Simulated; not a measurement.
System: Po⁴⁴⁺ (Z = 84, 40 electrons), configuration [Kr] 4d4 (high spin). Method: scalar-relativistic Kohn-Sham, PBE, spin-polarised, spherical densities, finite nucleus; computed with the in-house radial solver.

```
Z 84
configuration [Kr] 4d4
relativity scalar-relativistic
functional pbe,pbe
spin polarised
nucleus finite rms 5.5628 fm
c 137.035999084
```

Wanted: the number of electrons inside radius r (solid) and the radial density 4πr²ρ (dashed).

The count levels off at 40 electrons. Half of them lie within 0.152 bohr, 90 % within 0.401 bohr and 99 % within 0.580 bohr. The radial density has minima at 0.0199, 0.0859 and 0.272 bohr, where the count stands at 1.9, 10.9 and 29.5; these part the shells that the density resolves.

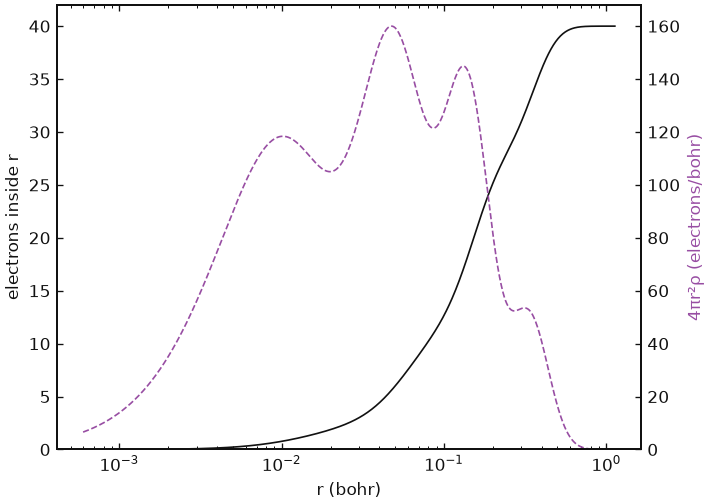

Timing: the run behind this took 0.19 s on one thread (processor not recorded).
